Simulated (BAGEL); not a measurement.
# CH7NOSi (SMILES CO[SiH2]N) at HF/3-21G (density fitting with cc-pvqz-jkfit)

What is the energy change on altering one bond length of CH7NOSi at HF/3-21G (density fitting with cc-pvqz-jkfit)? 

The results are computed with BAGEL 1.2.2.

2 further runs of the same task are left out: 2 that didn't finish.

**1. Starting point**

CH7NOSi: 11 atoms, total charge 0, spin state singlet. As SMILES, `CO[SiH2]N`. The coordinates come from a PBE0-D4/def2-TZVP relaxation. This is one conformer, not always the lowest.

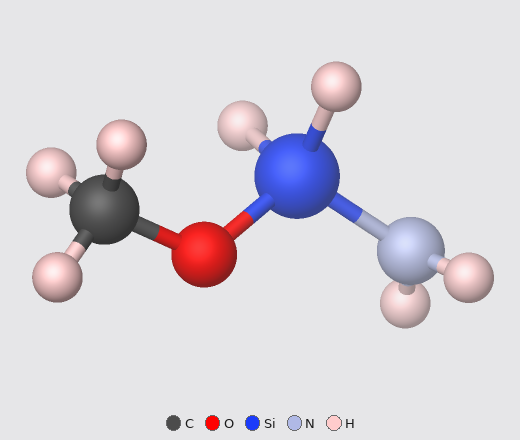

Viewed from a chosen angle; carbon dark grey, oxygen red, silicon blue, nitrogen light blue, hydrogen pink.

**2. A single-point energy at HF/3-21G (density fitting with cc-pvqz-jkfit)**

Input file job.json:

```json
{ "bagel" : [

{
  "title" : "molecule",
  "basis" : "3-21g",
  "df_basis" : "cc-pvqz-jkfit",
  "angstrom" : true,
  "geometry" : [
    { "atom" : "C", "xyz" : [      -0.655300,       1.711900,       0.500200 ] },
    { "atom" : "O", "xyz" : [      -0.610600,       0.508700,      -0.227100 ] },
    { "atom" : "Si", "xyz" : [       0.533800,      -0.642700,       0.054300 ] },
    { "atom" : "N", "xyz" : [       0.344700,      -2.006900,      -0.943700 ] },
    { "atom" : "H", "xyz" : [       0.258400,       2.302900,       0.362300 ] },
    { "atom" : "H", "xyz" : [      -1.501500,       2.301200,       0.142400 ] },
    { "atom" : "H", "xyz" : [      -0.790700,       1.531800,       1.573800 ] },
    { "atom" : "H", "xyz" : [       0.421900,      -1.079900,       1.472300 ] },
    { "atom" : "H", "xyz" : [       1.874600,      -0.055000,      -0.212100 ] },
    { "atom" : "H", "xyz" : [      -0.403400,      -2.661100,      -0.783300 ] },
    { "atom" : "H", "xyz" : [       0.593600,      -1.968000,      -1.918400 ] }
  ]
},

{
  "title" : "hf"
},

{
  "title" : "print",
  "file" : "orbitals.molden",
  "orbitals" : true
}

]}
```

The run is started by

```bash
$ BAGEL_NUM_THREADS=1 BAGEL job.json > job.out
```

Standard output:

```text
* using 1 threads per process

  ===============================================================
  ===============================================================

  *** Geometry ***

  { "atom" : "C", "xyz" : [     -1.238338,      3.235022,      0.945241 ] },
  { "atom" : "O", "xyz" : [     -1.153867,      0.961304,     -0.429157 ] },
  { "atom" : "Si", "xyz" : [      1.008736,     -1.214527,      0.102612 ] },
  { "atom" : "N", "xyz" : [      0.651389,     -3.792491,     -1.783335 ] },
  { "atom" : "H", "xyz" : [      0.488305,      4.351850,      0.684648 ] },
  { "atom" : "H", "xyz" : [     -2.837424,      4.348638,      0.269097 ] },
  { "atom" : "H", "xyz" : [     -1.494206,      2.894682,      2.974051 ] },
  { "atom" : "H", "xyz" : [      0.797275,     -2.040715,      2.782244 ] },
  { "atom" : "H", "xyz" : [      3.542481,     -0.103935,     -0.400811 ] },
  { "atom" : "H", "xyz" : [     -0.762316,     -5.028750,     -1.480222 ] },
  { "atom" : "H", "xyz" : [      1.121741,     -3.718981,     -3.625251 ] },

  Number of auxiliary basis functions:      823

  Since a DF basis is specified, we compute 2- and 3-index integrals:
    o Being stored without compression. Storage requirement is 0.019 GB

  Number of basis functions:       54
  Number of electrons      :       42

    * METHOD: MOLECULE                             0.72

  *** RHF ***

  === Nuclear Repulsion ===
   180.9155862652

      * DIIS with orbital gradients will be used.

  === RHF iteration (3-21g) ===
      0       -457.61686964          0.02583504           0.10
      1       -457.72398356          0.01378675           0.10
      2       -457.76170834          0.00149424           0.10
      3       -457.76237887          0.00047919           0.10
      4       -457.76242976          0.00007764           0.10
      5       -457.76243389          0.00002319           0.10
      6       -457.76243422          0.00000922           0.10
      7       -457.76243428          0.00000180           0.10
      8       -457.76243428          0.00000035           0.10
      9       -457.76243428          0.00000016           0.10
     10       -457.76243428          0.00000004           0.10
     11       -457.76243428          0.00000001           0.10
     12       -457.76243428          0.00000000           0.10
    * SCF iteration converged.

    * Permanent dipole moment:
           (    0.078551,    -0.130671,    -0.021510) a.u.

    * METHOD: HF                                   1.52

    * METHOD: PRINT                                0.01

  ===============================================================
```

It took 2.4 s on 1 thread of Arm Neoverse V1, shared host; peak memory 0.12 GiB.

**3. The distorted shape**

Input file input.json:

```json
{ "bagel": [

{
  "title": "molecule",
  "basis": "3-21g",
  "df_basis": "cc-pvqz-jkfit",
  "angstrom": true,
  "geometry": [
    { "atom": "C", "xyz": [      -0.779751,       1.692450,       0.987555 ] },
    { "atom": "O", "xyz": [      -0.735051,       0.489250,       0.260255 ] },
    { "atom": "Si", "xyz": [       0.409349,      -0.662150,       0.541655 ] },
    { "atom": "N", "xyz": [       0.220249,      -2.026350,      -0.456345 ] },
    { "atom": "H", "xyz": [       0.133949,       2.283450,       0.849655 ] },
    { "atom": "H", "xyz": [      -1.625951,       2.281750,       0.629755 ] },
    { "atom": "H", "xyz": [      -0.915151,       1.512350,       2.061155 ] },
    { "atom": "H", "xyz": [       0.297449,      -1.099350,       1.959655 ] },
    { "atom": "H", "xyz": [       1.750149,      -0.074450,       0.275255 ] },
    { "atom": "H", "xyz": [      -0.527851,      -2.680550,      -0.295945 ] },
    { "atom": "H", "xyz": [       0.593600,      -1.968000,      -1.918400 ] }
  ]
},

{
  "title": "hf"
},

{
  "title": "print",
  "file": "orbitals.molden",
  "orbitals": true
}

]}
```

The run is started by

```bash
$ BAGEL_NUM_THREADS=1 BAGEL input.json > input.out
```

Standard output:

```text
* using 1 threads per process

  ===============================================================
  ===============================================================

  *** Geometry ***

  { "atom" : "C", "xyz" : [     -1.473516,      3.198267,      1.866208 ] },
  { "atom" : "O", "xyz" : [     -1.389045,      0.924549,      0.491811 ] },
  { "atom" : "Si", "xyz" : [      0.773557,     -1.251282,      1.023580 ] },
  { "atom" : "N", "xyz" : [      0.416210,     -3.829247,     -0.862367 ] },
  { "atom" : "H", "xyz" : [      0.253127,      4.315095,      1.605615 ] },
  { "atom" : "H", "xyz" : [     -3.072602,      4.311883,      1.190064 ] },
  { "atom" : "H", "xyz" : [     -1.729385,      2.857927,      3.895018 ] },
  { "atom" : "H", "xyz" : [      0.562097,     -2.077470,      3.703211 ] },
  { "atom" : "H", "xyz" : [      3.307302,     -0.140690,      0.520157 ] },
  { "atom" : "H", "xyz" : [     -0.997494,     -5.065505,     -0.559255 ] },
  { "atom" : "H", "xyz" : [      1.121741,     -3.718981,     -3.625251 ] },

  Number of auxiliary basis functions:      823

  Since a DF basis is specified, we compute 2- and 3-index integrals:
    o Being stored without compression. Storage requirement is 0.019 GB

  Number of basis functions:       54
  Number of electrons      :       42

    * METHOD: MOLECULE                             0.78

  *** RHF ***

  === Nuclear Repulsion ===
   178.9544384219

      * DIIS with orbital gradients will be used.

  === RHF iteration (3-21g) ===
      0       -457.49900477          0.02700213           0.11
      1       -457.61109409          0.01602792           0.11
      2       -457.66335722          0.00168414           0.11
      3       -457.66453607          0.00032997           0.11
      4       -457.66459738          0.00014038           0.11
      5       -457.66460936          0.00003910           0.11
      6       -457.66461023          0.00002017           0.11
      7       -457.66461043          0.00000718           0.11
      8       -457.66461050          0.00000264           0.11
      9       -457.66461051          0.00000108           0.11
     10       -457.66461051          0.00000047           0.11
     11       -457.66461051          0.00000012           0.11
     12       -457.66461051          0.00000005           0.11
     13       -457.66461051          0.00000002           0.11
     14       -457.66461051          0.00000001           0.11
    * SCF iteration converged.

    * Permanent dipole moment:
           (    0.086584,    -0.130505,    -0.028798) a.u.

    * METHOD: HF                                   1.87

    * METHOD: PRINT                                0.01

  ===============================================================
```

Wall time 2.8 s (1 thread of Arm Neoverse V1, shared host); peak memory 0.12 GiB.

**4. Summary of results**

At HF/3-21G (density fitting with cc-pvqz-jkfit):

| quantity | value |
| --- | --- |
| first shape: total energy | -457.76243 Eh |
| first shape: dipole moment | 0.39 D |
| first shape: HOMO energy | -11.00 eV |
| first shape: LUMO energy | 5.61 eV |
| first shape: HOMO–LUMO gap | 16.61 eV |
| distorted shape: total energy | -457.66461 Eh |
| distorted shape: dipole moment | 0.40 D |
| distorted shape: HOMO energy | -10.86 eV |
| distorted shape: LUMO energy | 3.50 eV |
| distorted shape: HOMO–LUMO gap | 14.36 eV |
| energy change with the N4–H11 bond stretched from 1.007 to 1.510 Å | 2.662 eV |

**Reading.** With the N4–H11 bond stretched from 1.007 to 1.510 Å the energy rises by 2.66 eV (257 kJ/mol). The first shape isn't relaxed at this level, so the change isn't measured from a minimum.
